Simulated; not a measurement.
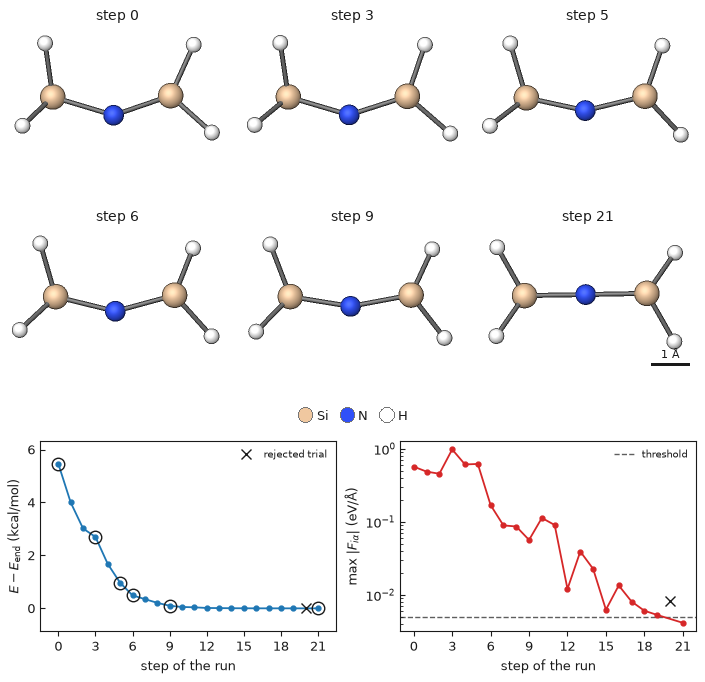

Frames of a relaxation of Si₂NH₄ (charge −1), marked on the history of the run. Style: ball-and-stick. Shown face on.

Method: RKS PBE0-D4/def2-TZVPD. Set-up: force threshold 0.005 eV/Å; at most 200 steps.

Question: Describe the path.

Answer: The N atom moves most after the best rigid fit: 0.58 Å. By element the largest moves are N 0.58 Å, H 0.48 Å, Si 0.47 Å. Among the contacts that change: N–Si 1.725 → 1.641 Å, H–Si 1.474 → 1.515 Å, N–Si 1.609 → 1.641 Å, H–Si 1.496 → 1.515 Å. Among the angles between lasting bonds that change: Si–N–Si 139.5° → 179.8°, N–Si–H 133.1° → 114.7°, N–Si–H 102.1° → 114.7°. Over 20 accepted moves (21 points after the start) the energy falls by 5.46 kcal/mol. The largest force component goes from 0.57 to 0.0042 eV/Å. The line search rejected the trial step at point 20 of the run, counted from 0. From step 0 to 3: a Si atom moves most (0.36 Å), energy −2.76 kcal/mol. From step 3 to 5: an H atom moves most (0.24 Å), energy −1.74 kcal/mol. From step 5 to 6: H atoms move most (0.20 Å), energy −0.47 kcal/mol. From step 6 to 9: an H atom moves most (0.15 Å), energy −0.40 kcal/mol. From step 9 to 21: the N atom moves most (0.32 Å), energy −0.10 kcal/mol.

Time and hardware: the PBE0-D4/def2-TZVPD relaxation behind this (7 atoms in its input) took 71 s (wall time) on 2 threads of Arm Neoverse V2. Launch command: `dft run in.yaml --threads 2 --pin off --events-out ev --progress --plain --max-ram 4352MiB`. The host was shared with other jobs. The program was a development build.
